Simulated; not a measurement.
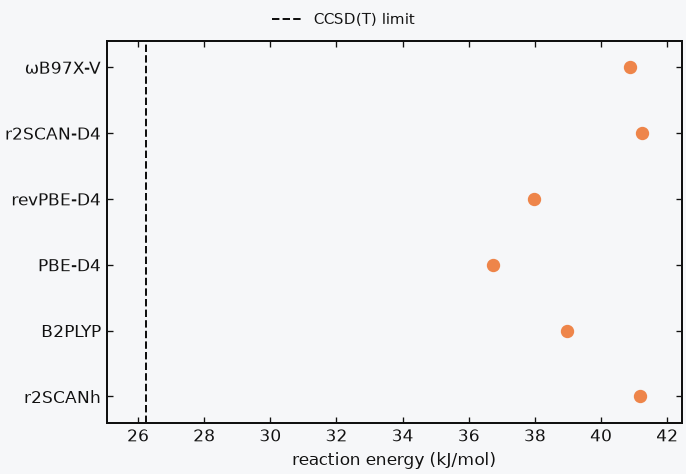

Electronic reaction energy of InCl₂F ([F][In]([Cl])[Cl]) + CH₅N (CN) → CH₄Cl₂InN (C[NH][In]([Cl])[Cl]) + HF (F) (SMILES in brackets) at several levels (functionals in def2-TZVPP unless a basis is named), isolated molecules at PBE0-D4 triple-zeta geometries, minima by their frequencies, no zero-point or thermal terms. The line is frozen-core CCSD(T) at the basis limit (MP2 extrapolated from triple and quadruple zeta, plus CCSD(T) less MP2 in a smaller set). B2PLYP holds a correlation term that converges slowly with the basis, so part of the distance to the limit is basis error. No dispersion term is added to B2PLYP and r2SCANh. Core potentials past Kr.

**Which level comes closest to the line (CCSD(T) limit), and which misses most?**

Closest PBE-D4 (36.7 kJ/mol), against 26.3 kJ/mol; farthest r2SCAN-D4 (41.2 kJ/mol).

**What range do the values span, the line included?**

From 26.3 kJ/mol (CCSD(T) limit) to 41.2 kJ/mol (r2SCAN-D4).

Caveats: outer-core shells are correlated without core-valence functions, which makes the correlated values less sure; spin-orbit coupling is left out, and with In it can shift these values; one conformer of each flexible molecule.
